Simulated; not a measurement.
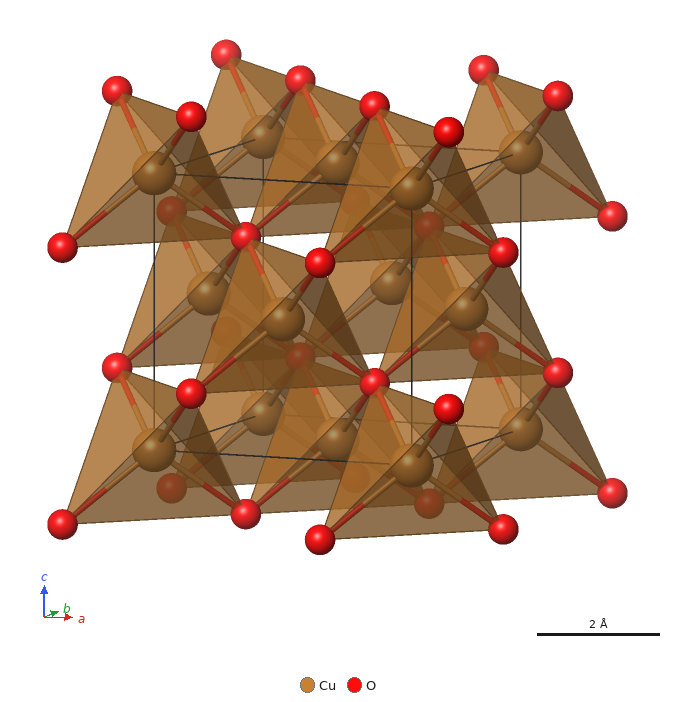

The structure (polyhedral view of the cell 4 times as large as that of the calculation, set on its symmetry axes, seen slightly off an axis; polyhedra are completed across the faces of the cell).

Run report: CuO, field-gradient calculation

System: CuO (2 atoms in the cell).
Method: DFT, PBE, all-electron PAW with datasets made for the crystal, scalar-relativistic, no spin polarisation.

Its volume is 1.06 times that of the source entry. It belongs to a series of runs on one base structure; here: volume scaled by 1.06, crystal datasets.

### The input
```yaml
crystal:
  lattice:
    - [0.0, 2.3061620674, 2.3061620674]
    - [2.3061620674, 0.0, 2.3061620674]
    - [2.3061620674, 2.3061620674, 0.0]
  atoms:
    - { symbol: Cu, position: [0.0, 0.0, 0.0] }
    - { symbol: O, position: [0.25, 0.25, 0.25] }
kpoints:
  mp_grid: { grid: [16, 16, 16] }
scf:
  occupations: { method: fermi_dirac, width: 0.05 }
hamiltonian:
  xc: pbe
  pseudopotentials: { kind: all_electron, datasets: crystal }
output:
  forces: true
  stress: true
  eigenvalues: true
  efg: { contact_densities: true }
```

Hardware: 1 thread of AMD EPYC (Zen 3), 64 GiB of memory available, shared host.

Command:
```bash
dft run input.yaml --threads 1 --pin off --max-ram 2048MiB --backend cpu --events-out ev --progress --plain --runs-dir out
```

### Log
```
hamiltonian.pseudopotentials.datasets: crystal makes datasets for this crystal and solves the spheres of its atoms anew in each pass: cutoff 440.0 eV, the density's 1760.0 eV; recipe bb58e956320c.33, for an error of 0.50 meV an atom under PBE, 1.0 meV for the cell; an energy difference from a run of another recipe may be off by several times the error for the cell, under r2SCAN by more, where some 0.1 meV an atom stays at smaller errors; O in spheres of 0.915 Å, 6 of its electrons in bands; Cu in spheres of 1.074 Å, 11 of its electrons in bands, 8 on its site; only band paths and densities of states list, in semicore columns, the levels of the semicore shells that are solved separately: 3s of Cu, 3p of Cu
Engine: dft, x86_64-unknown-linux-gnu
Pseudopotentials: kind: all_electron
Pseudopotential: Cu, paw, valence charge 19, recommended cutoff 440 eV (normal), crystal/all_electron/pbe/scalar/gaussian/Cu, Koelling and Harmon's equation, gaussian nucleus
Pseudopotential: O, paw, valence charge 6, recommended cutoff 440 eV (normal), crystal/all_electron/pbe/scalar/gaussian/O, Koelling and Harmon's equation, gaussian nucleus
Functional definition: PBE
  parameter kappa = 0.804
  parameter beta = 0.06672455060314922
  exchange = pbe_x(kappa = kappa, mu = beta*pi^2/3)
  correlation = pbe_c(beta = beta)
Crystal: 2 atoms, lattice volume = 24.530 Å³
Basis set: ecut = 440 eV, 531 PW (Γ), exchange–correlation on 48×48×48 points (8 copies of the dense FFT grid, shifted against one another)
Bands: 13, of which v1, the nominal top of the filled ones, is band 9 counted from 1 (8 counted from 0)
Symmetry: 24 space group operations
Space group: F-43m (ITA 216), of the structure as read, at distance tolerance 2.9e-5 Å
k-points: 145 of 4096 (time reversal used)
Non-local potential: Cu, projectors of the file, l = 0: 1, l = 1: 1, l = 2: 2
Non-local potential: O, projectors of the file, l = 0: 1, l = 1: 2
PAW form: soft (Blöchl's): semilocal exchange-correlation on the pseudo side does not see the compensation charge
PAW one-centre angular grid: Cu, 590 points (default); XC on its mesh's 1843 points in the sphere
PAW one-centre angular grid: O, 110 points (default); XC on its mesh's 1915 points in the sphere
Initial density: superposition of atomic densities (neutral atoms: chi_scale 0, normalization atom)
Initial wavefunctions: pseudopotential atomic-orbital guess
Functional: x = pbe(κ = 0.804, μ = 0.2195149727645171), c = pbe(β = 0.06672455060314922)
iter 1 solved again at ethr=8.59e-2 eV; its pass at ethr=1.00e-1 eV (dr2=1.46e1 eV) is discarded
SCF iter   1: F=—  HF=-47084.002705 eV  |F-HF|=—  |Δ(HF+E_count)|=         —  Δρ=2.47e-1  dr2=1.49e1  ethr=8.59e-2  ⟨swp⟩=2.0  Hψ=9919  notcnv=0
preconditioner: auto → none  [metal: Δε(μ)=0.005 eV  Ē_g=13.092 eV  σ=0.050 eV  W_gap=0.03  n_scr=8 (ndim 8)  ℏωp=30.9 eV  f_vac=0.000  D(μ)=5.40/eV (n_scr^D=112)  sad-step TF]
SCF iter   2: F=—  HF=-47082.062696 eV  |F-HF|=—  |Δ(HF+E_count)|=    1.94e0  Δρ=1.29e-1  dr2=2.16e0  ethr=8.59e-2  ⟨swp⟩=3.0  Hψ=4486  notcnv=0
iter 3 solved again at ethr=8.54e-4 eV; its pass at ethr=1.27e-2 eV (dr2=1.45e-1 eV) is discarded
SCF iter   3: F=—  HF=-47081.056360 eV  |F-HF|=—  |Δ(HF+E_count)|=    1.01e0  Δρ=3.26e-2  dr2=1.47e-1  ethr=8.54e-4  ⟨swp⟩=2.0  Hψ=8229  notcnv=0
SCF iter   4: F=—  HF=-47081.019978 eV  |F-HF|=—  |Δ(HF+E_count)|=   3.64e-2  Δρ=2.05e-2  dr2=5.66e-2  ethr=8.54e-4  ⟨swp⟩=3.0  Hψ=4219  notcnv=0
SCF iter   5: F=—  HF=-47081.010851 eV  |F-HF|=—  |Δ(HF+E_count)|=   9.13e-3  Δρ=6.09e-3  dr2=7.20e-3  ethr=3.33e-4  ⟨swp⟩=2.0  Hψ=4604  notcnv=0
SCF iter   6: F=—  HF=-47081.011230 eV  |F-HF|=—  |Δ(HF+E_count)|=   3.79e-4  Δρ=2.36e-3  dr2=1.41e-3  ethr=4.24e-5  ⟨swp⟩=2.2  Hψ=3598  notcnv=0  defer=2
SCF iter   7: F=—  HF=-47081.011003 eV  |F-HF|=—  |Δ(HF+E_count)|=   2.27e-4  Δρ=1.48e-4  dr2=4.38e-6  ethr=8.29e-6  ⟨swp⟩=2.0  Hψ=4038  notcnv=0
SCF iter   8: F=—  HF=-47081.011011 eV  |F-HF|=—  |Δ(HF+E_count)|=   7.20e-6  Δρ=3.52e-5  dr2=1.17e-7  ethr=2.57e-8  ⟨swp⟩=3.0  Hψ=4403  notcnv=0
SCF iter   9: F=-47081.011011 eV  HF=-47081.011011 eV  |F-HF|=1.10e-8  |Δ(HF+E_count)|=   1.03e-7  Δρ=8.06e-6  dr2=4.69e-9  ethr=6.88e-10  ⟨swp⟩=3.0  Hψ=3489  notcnv=0
SCF 1 converged in 9 iterations: F = -47081.011010 eV  dr2 = 4.69e-9
  Residual-converged pass: ⟨swp⟩=3.0  Hψ=4053  notcnv=0  max |occ|·‖R‖ = 5.2e-6 eV (tolerance 5.3e-6 eV)  dr2=4.71e-9  dr2_onsite=5.38e-9  max |Δocc| = 2.5e-10
  greatest PAW one-centre occupation: 0.924 electrons in one spin orbital (limit 2), on the Cu atom at site 0 (counted from 0), in its partial waves of l = 2
SCF converged after 9 iterations
Free energy (F): -47081.011010 eV
Harris-Foulkes:  -47081.011010 eV  (|F-HF|=1.10e-8)
Internal energy: -47080.988764 eV  (E = F + TS)
E sigma→0 (E₀):  -47080.999887 eV
Entropy (-TS):   -0.022246 eV (-11.123 meV/atom)
Past the cutoff: the bands carry plane waves up to 1.75 times it, of which those up to 1.5 times it add -0.000195 eV an atom, each by itself; the spheres take 0.000210 eV an atom off the energy for waves past 1.75 times it
By the cutoff:   a pressure is off by up to 0.008 GPa (1.2 times the spheres' own share and the shells' term, over an atom's volume, and 0.004 GPa: a bound that held against runs at twice the plane waves)
Past the cutoffs: a stress includes 0.0023 GPa for waves and charges beyond them, in addition to the slope of what the spheres take
In the spheres:  the bands' charges fall short by 1.0e-6 e at most (sound up to 1e-3), those of shells solved beside the bands by 1.5e-7 e (sound up to 5e-4)
Fermi energy:    8.713832 eV
--- Per-component energies (eV) ---
  E_band       = 72.741700
  E_kinetic    = 300.733080
  E_local      = -4099.867187  (includes V_loc(G=0)·N_el)
  E_nonlocal   = 173.827917
  E_hartree    = 1966.828246
  E_xc         = -118.916171
  E_vxc        = -143.850336  (∫ρ·V_xc dr)
  E_paw        = -48713.887779  (= ΣΔE_a)
  E_vpaw       = -6628.778008  (= ΣTr[D̂ρ^β])
  E_ewald      = -3126.725781
  E_smearing   = -0.022246  (= −TS)
  E_closure    = 6537.018911  (closes the sum)
  Σ components = -47081.011010   (vs F -47081.011010, Δ=0.00e0)
  The terms above E_closure are by the made datasets' own strengths, without shells solved beside the bands.
--- Forces (eV/Å), atoms counted from 1 ---
  atom   1  Cu    -0.00000000    -0.00000000     0.00000000
  atom   2  O      0.00000000    -0.00000000     0.00000000
  max |Σ_I F_I| component: 7.63e-17 eV/Å
--- Stress (GPa, compression-positive) ---
       -6.941153       0.000000      -0.000000
        0.000000      -6.941153       0.000000
       -0.000000       0.000000      -6.941153
  P = ⅓ Tr σ = -6.9412 GPa (-69.412 kbar)
  It holds what live shells' own plane waves past their cutoff add
--- PAW observables at the nuclei: V_zz in 10²¹ V/m², potentials from the cell's mean, atoms counted from 1 ---
  atom   1  Cu V_zz =    -0.000000   η = 0.0000   by run symmetry: forbidden
            electrostatic potential = -3754.411702 V   contact ρ = 147618.440842 e/Å³
  atom   2  O  V_zz =    -0.000000   η = 0.0000   by run symmetry: forbidden
            electrostatic potential = -622.340118 V   contact ρ = 2159.518135 e/Å³
--- Band table (eV; the first three rows and the last of 145) ---
  k-point 0: bands = ["-9.7883", "4.1633", "4.1633", "4.1633", "6.8299", "6.8299", "9.4558", "9.4558", "9.4558", "9.5790", "22.6716"]
  k-point 1: bands = ["-9.7674", "4.1002", "4.1747", "4.1747", "6.8260", "6.8260", "9.1532", "9.4321", "9.4321", "9.9623", "22.2896"]
  k-point 2: bands = ["-9.7076", "3.9352", "4.2066", "4.2066", "6.8173", "6.8173", "8.8106", "9.3636", "9.3636", "10.5262", "21.3812"]
  k-point 144: bands = ["-9.0358", "3.7287", "4.0528", "4.8198", "6.6748", "6.7678", "7.1433", "7.3184", "8.1552", "16.2021", "17.9995"]
```

### Key numbers

| quantity | value |
| --- | --- |
| outcome | converged |
| space group (tolerance 0.01 Å) | F-43m (216) |
| electrons in bands (core shells apart) | 17 |
| free energy | −47081.0110 eV |
| Fermi energy | 8.714 eV |
| pressure | −6.94 GPa |
| field gradient V_zz (10²¹ V/m²) | zero at all sites |
| largest force (length of the vector) | under 0.001 eV/Å |
| wall time | 21 s |
| peak memory | 0.71 GiB |

### Notes

The run has no spin polarisation, so a magnetic state may lie lower. The cell is under a tension of 6.9 GPa at this level, so it is not at its equilibrium volume.
